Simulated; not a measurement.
# Simulated STM of Ir(210), part 3 of 3

Aim: Tersoff-Hamann images and vacuum spectra of Ir(210).

Plane-wave DFT, PBE-D3(BJ), built-in PAW (the session's first sound run).

So far. Step 2 (Relaxing the slab): The work function of the upper face is 4.96 eV. Step 3 (Images and spectra): Over the biases and setpoints the corrugation runs from 0.39 to 0.54 Å.

## 4. Varying the input

Level of this step: plane-wave DFT, PBE-D3(BJ), built-in PAW; Tersoff-Hamann images.

A run with a changed input: it repeats the earlier run that gave the images with kpoints.mp_grid.grid from [18, 14, 1] to [4, 4, 1]; its output block differs too.

The input, input.yaml:

```yaml
crystal:
  lattice:
    - [3.84, 0.0, 0.0]
    - [-1.92, 4.29325052, 0.0]
    - [0.0, 0.0, 25.5865010336]
  atoms:
    - { symbol: Ir, position: [0.1, 0.2, 0.3322064236] }
    - { symbol: Ir, position: [0.8, 0.6, 0.3657651389] }
    - { symbol: Ir, position: [0.5, 0.0, 0.3993238541] }
    - { symbol: Ir, position: [0.2017180429, 0.4036821775, 0.4307302794] }
    - { symbol: Ir, position: [0.9022734483, 0.8046354533, 0.4656823955] }
    - { symbol: Ir, position: [0.6003278544, 0.2007145375, 0.4991961284] }
    - { symbol: Ir, position: [0.2969885585, 0.5940008522, 0.5311802118] }
    - { symbol: Ir, position: [-0.0033209598, -0.0068863488, 0.5655226584] }
    - { symbol: Ir, position: [0.701926185, 0.4039415509, 0.6013439414] }
    - { symbol: Ir, position: [0.4000321383, 0.8004013027, 0.6317207621] }
    - { symbol: Ir, position: [0.1001893083, 0.2000471264, 0.6610706591] }
kpoints:
  mp_grid: { grid: [4, 4, 1] }
hamiltonian:
  xc: pbe
  dispersion: d3bj
scf:
  occupations: { method: fermi_dirac, width: 0.05 }
  convergence: { dr2_threshold: 1.0e-09 }
  n_extra_bands: 23
efield:
  axis: 3
  dipole_correction: true
  ramp_position: 0.97
  ramp_width: 0.06
output:
  band_densities: [{ e_range: [-0.7, 0] }, { e_range: [0, 0.7] }]
  write_potential: true
  write_density: true
  volumetric_format: npy
```

Run with:

```sh
> dft run input.yaml --threads 4 --pin off --max-ram 6144MiB --backend cpu --events-out ev --progress --plain --runs-dir out
```

Numbers of over 12 decimals in the logs are rounded to 6 here.

The program printed:

```text
[...]
Crystal: 11 atoms, lattice volume = 421.821 Å³
Basis set: ecut = 420 eV, 8217 PW (Γ)
Bands: 117, of which v1, the nominal top of the filled ones, is band 94 counted from 1 (93 counted from 0)
Symmetry: 1 space group operations
[...]
k-points: 10 of 16 (time reversal used)
[...]
SCF iter   1: F=—  HF=-131288.082489 eV  |F-HF|=—  |Δ(HF+E_count)|=         —  Δρ=9.62e-3  dr2=3.25e0  ethr=1.77e-3  p=-0.014 e·Å  D=-6.02e-3 V/Å  ΔV_dip=0.15 eV  dr2_dipole=4.80e-1  V_vac-E_F(+/−)=4.75/4.59 eV  ⟨swp⟩=7.4  Hψ=4790  notcnv=0  defer=48
[...]
SCF iter  11: F=-131288.025312 eV  HF=-131288.025312 eV  |F-HF|=1.16e-9  |Δ(HF+E_count)|=   2.18e-9  Δρ=2.72e-7  dr2=5.75e-10  ethr=1.00e-12  p=-0.006 e·Å  D=-2.77e-3 V/Å  ΔV_dip=0.07 eV  dr2_dipole=9.16e-11  V_vac-E_F(+/−)=4.96/4.89 eV  ⟨swp⟩=16.0  Hψ=4349  notcnv=0
SCF 1 converged in 11 iterations: F = -131288.025312 eV  dr2 = 5.75e-10
[...]
SCF converged after 11 iterations
Free energy (F): -131288.025312 eV
[...]
Internal energy: -131287.906799 eV  (E = F + TS)
E sigma→0 (E₀):  -131287.966056 eV
Entropy (-TS):   -0.118512 eV (-10.774 meV/atom)
Fermi energy:    6.362548 eV
Dipole field:    D = -0.002760 V/Å  (p = -0.006434 e·Å, saw-weighted, corrected)
Work function:   Φ+ = 4.9572 eV   Φ− = 4.8866 eV
[...]
--- Band table (eV; the first three rows and the last of 10) ---
  k-point 0: bands = [... 90 lower, 5.8310, 6.0360, 6.2980, 6.4417, 6.6027, 6.8441, 6.9167, 7.0635, ... 19 higher]
  k-point 1: bands = [... 90 lower, 6.1398, 6.1480, 6.2130, 6.4683, 6.5866, 6.6441, 6.7477, 6.8064, ... 19 higher]
  k-point 2: bands = [... 90 lower, 6.2356, 6.3035, 6.4880, 6.7294, 6.8473, 6.9099, 6.9786, 7.1220, ... 19 higher]
  k-point 9: bands = [... 90 lower, 5.7780, 6.1933, 6.3461, 6.3785, 6.4601, 6.6875, 6.8357, 6.9847, ... 19 higher]
--- Band densities, each state counted as filled ---
  window                                       electrons  max residual (eV)  cut levels
  e_range: [-0.7, 0]                            8.875000             2.2e-6           0
  e_range: [0, 0.7]                            10.250000             7.4e-5           0
```

The job ended after 21 s (4 threads of Arm Neoverse V1, shared host; peak memory 1.4 GiB; 79 s of CPU time).

| quantity | this run | earlier run | difference |
| --- | --- | --- | --- |
| work function, upper face (eV) | 4.957 | 4.957 | 3.7e-4 |
| work function, lower face (eV) | 4.887 | 4.888 | -0.0011 |
| dipole along the normal (e·Å) | -0.006434 | -0.006298 | -1.4e-4 |
| decay constant at -0.7 V (Å⁻¹) | 1.267 | 1.258 | 0.0099 |
| corrugation at -0.7 V, setpoint from 3.5 Å (Å) | 0.4706 | 0.4669 | 0.0037 |
| decay constant at +0.7 V (Å⁻¹) | 1.157 | 1.156 | 0.0013 |
| corrugation at +0.7 V, setpoint from 3.5 Å (Å) | 0.5399 | 0.5209 | 0.019 |

What moves beyond 0.01 in its unit (for the dipole 0.5 % and 5e-5 e·Å, for corrugations under 0.1 Å a tenth of their size): dipole along the normal (-0.000137 e·Å) and corrugation at +0.7 V, setpoint from 3.5 Å (+0.0189 Å).

The change shows in the results, which are not taken further.

## 5. Varying the input

Another changed input: it repeats the earlier run that gave the images with basis.ecutrho_ratio to 8, scf.occupations.width from 0.05 removed and scf.occupations.method from fermi_dirac to tetrahedron; its output block differs too.

Edit input.yaml of step 4 so:

```diff
@@ -18,3 +18,3 @@
 kpoints:
-  mp_grid: { grid: [4, 4, 1] }
+  mp_grid: { grid: [18, 14, 1] }
 hamiltonian:
@@ -23,3 +23,3 @@
 scf:
-  occupations: { method: fermi_dirac, width: 0.05 }
+  occupations: { method: tetrahedron }
   convergence: { dr2_threshold: 1.0e-09 }
@@ -36 +36,3 @@
   volumetric_format: npy
+basis:
+  ecutrho_ratio: 8
```

The program printed:

```text
[...]
Crystal: 11 atoms, lattice volume = 421.821 Å³
Basis set: ecut = 420 eV, 8217 PW (Γ)
Bands: 117, of which v1, the nominal top of the filled ones, is band 94 counted from 1 (93 counted from 0)
Symmetry: 1 space group operations
[...]
k-points: 128 of 252 (time reversal used)
[...]
SCF iter   1: F=—  HF=-131288.013633 eV  |F-HF|=—  |Δ(HF+E_count)|=         —  Δρ=1.02e-2  dr2=3.59e0  ethr=1.77e-3  p=-0.014 e·Å  D=-6.02e-3 V/Å  ΔV_dip=0.15 eV  dr2_dipole=3.34e-1  V_vac-E_F(+/−)=4.74/4.59 eV  ⟨swp⟩=7.6  Hψ=56453  notcnv=0  defer=1485
[...]
SCF iter  31: F=-131287.941216 eV  HF=-131287.941216 eV  |F-HF|=3.49e-10  |Δ(HF+E_count)|=   9.81e-9  Δρ=2.71e-7  dr2=6.63e-10  ethr=1.00e-12  p=-0.006 e·Å  D=-2.76e-3 V/Å  ΔV_dip=0.07 eV  dr2_dipole=4.35e-13  V_vac-E_F(+/−)=4.96/4.89 eV  ⟨swp⟩=9.3  Hψ=55438  notcnv=0
SCF 1 converged in 31 iterations: F = -131287.941216 eV  dr2 = 6.63e-10
[...]
WARN: The input density's exchange-correlation potential varies sharply where the density is thin. Do not read a vacuum level from v_tot or v_xc, or from such a field of the output density. On a cell that repeats whose density bears no net charge and no dipole along the vacuum's axis use v_es (v_loc + v_h of the components); under efield.dipole_correction with no amplitude use v_es + v_field, which holds any external [...]
SCF converged after 31 iterations
Stability not checked: this state was not tested for a lower state beside it, because cold or Methfessel-Paxton smearing, or corrected tetrahedra, fill the levels in a way that the test cannot read (fill_not_monotonic; see scf.lower_state_search)
Free energy (F): -131287.941216 eV
[...]
Internal energy: -131287.941216 eV  (E = F + TS)
E sigma→0 (E₀):  -131287.941216 eV
Fermi energy:    6.361216 eV
Dipole field:    D = -0.002757 V/Å  (p = -0.006426 e·Å, saw-weighted, corrected)
Work function:   Φ+ = 4.9557 eV   Φ− = 4.8852 eV
[...]
--- Band table (eV; the first three rows and the last of 128) ---
  k-point 0: bands = [... 90 lower, 5.8316, 6.0408, 6.3027, 6.4472, 6.6095, 6.8439, 6.9157, 7.0582, ... 19 higher]
  k-point 1: bands = [... 90 lower, 5.8945, 6.0765, 6.2779, 6.3479, 6.6401, 6.7813, 6.9166, 6.9467, ... 19 higher]
  k-point 2: bands = [... 90 lower, 6.0174, 6.1465, 6.1559, 6.2859, 6.6541, 6.6813, 6.7964, 6.8451, ... 19 higher]
  k-point 127: bands = [... 90 lower, 5.7847, 6.1946, 6.3454, 6.3786, 6.4644, 6.6874, 6.8375, 6.9870, ... 19 higher]
--- Band densities, each state counted as filled ---
  window                                       electrons  max residual (eV)  cut levels
  e_range: [-0.7, 0]                            9.547619             2.2e-6           0
  e_range: [0, 0.7]                             9.888889             6.2e-3           0
```

Elapsed: 7.2 min, on 4 threads; peak memory 4.1 GiB; 29 min of CPU time.

Numbers from this step:

```
work function, upper face      : 4.956 eV
work function, lower face      : 4.885 eV
dipole along the normal        : -0.006426 e·Å
decay constant at -0.7 V       : 1.257 Å⁻¹
decay constant at +0.7 V       : 1.155 Å⁻¹
step between the vacuum levels : 0.07053 eV
```

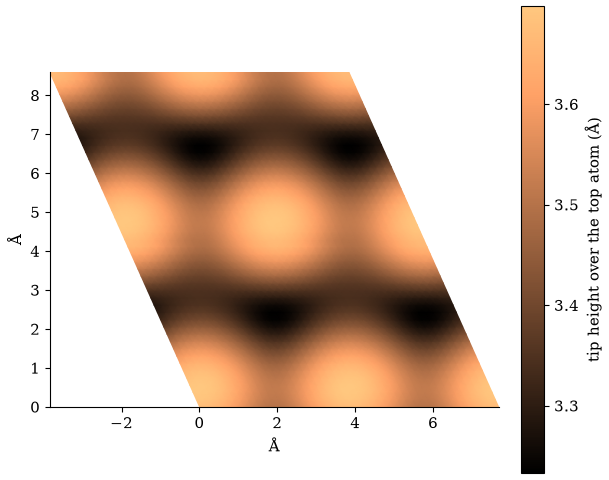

Tip height over the top atom over a1 and a2. Constant current at the density 5.295e-05 e/Å^3, sample bias -0.7 V. The cell is repeated, with its origin at the lower left corner.

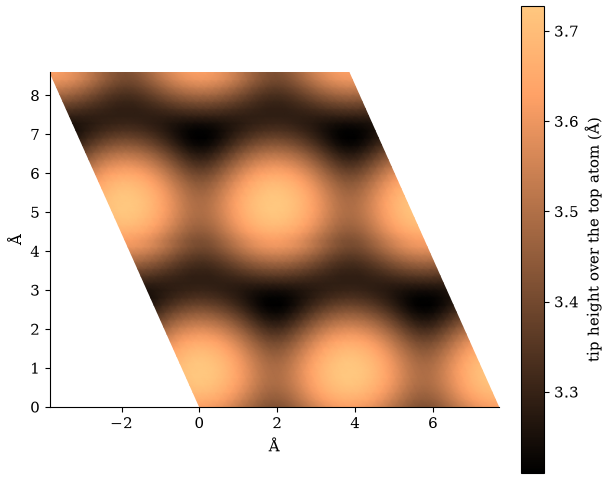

Tip height over the top atom over a1 and a2. Constant current at the density 9.284e-05 e/Å^3, sample bias +0.7 V. The cell is repeated, with its origin at the lower left corner.

| quantity | this run | earlier run | difference |
| --- | --- | --- | --- |
| work function, upper face (eV) | 4.956 | 4.957 | -0.0011 |
| work function, lower face (eV) | 4.885 | 4.888 | -0.0025 |
| dipole along the normal (e·Å) | -0.006426 | -0.006298 | -1.3e-4 |
| decay constant at -0.7 V (Å⁻¹) | 1.257 | 1.258 | -6.6e-4 |
| corrugation at -0.7 V, setpoint from 3.5 Å (Å) | 0.4683 | 0.4669 | 0.0013 |
| decay constant at +0.7 V (Å⁻¹) | 1.155 | 1.156 | -3.8e-4 |
| corrugation at +0.7 V, setpoint from 3.5 Å (Å) | 0.5215 | 0.5209 | 5.4e-4 |

What moves beyond 0.01 in its unit (for the dipole 0.5 % and 5e-5 e·Å, for corrugations under 0.1 Å a tenth of their size): dipole along the normal (-0.000129 e·Å).

## 6. Outcome

```json
{
  "work function": "4.96 eV",
  "filled states, sample bias -0.2 V, setpoint the mean density at 3.5 Å": "corrugation 0.43 Å, highest over Ir",
  "filled states, sample bias -0.7 V, setpoint the mean density at 3.5 Å": "corrugation 0.47 Å, highest over Ir",
  "filled states, sample bias -1.5 V, setpoint the mean density at 3.5 Å": "corrugation 0.39 Å, highest over Ir",
  "empty states, sample bias +0.2 V, setpoint the mean density at 3.5 Å": "corrugation 0.51 Å, highest over Ir",
  "empty states, sample bias +0.7 V, setpoint the mean density at 3.5 Å": "corrugation 0.52 Å, highest over Ir",
  "empty states, sample bias +1.5 V, setpoint the mean density at 3.5 Å": "corrugation 0.54 Å, highest over Ir"
}
```

In words: The bright spots lie over Ir in the filled states and over Ir in the empty states, with corrugations from 0.39 to 0.54 Å. Between 3 and 5 Å the density falls as exp(−2κz) with κ from 1.12 to 1.28 Å⁻¹, so the current drops by a factor of 9.5 to 13 per ångström. On this stepped face the corrugation is mostly the profile of the step. The Tersoff-Hamann model takes an s-wave tip and leaves out forces between tip and sample. The in-plane cell was held at the value typed in, not relaxed. Spin-orbit coupling is left out, which matters for the bands of elements this heavy.

[Logs are printed without paths, hosts, clocks, repeated set-up lines and the standing remarks that a program may print on its own settings, such as how far it seeks lower states.]

[Hosts, paths, dates, database ids (printed as entryN), source tags and the programs' standing remarks are cut or masked in the printed files.]
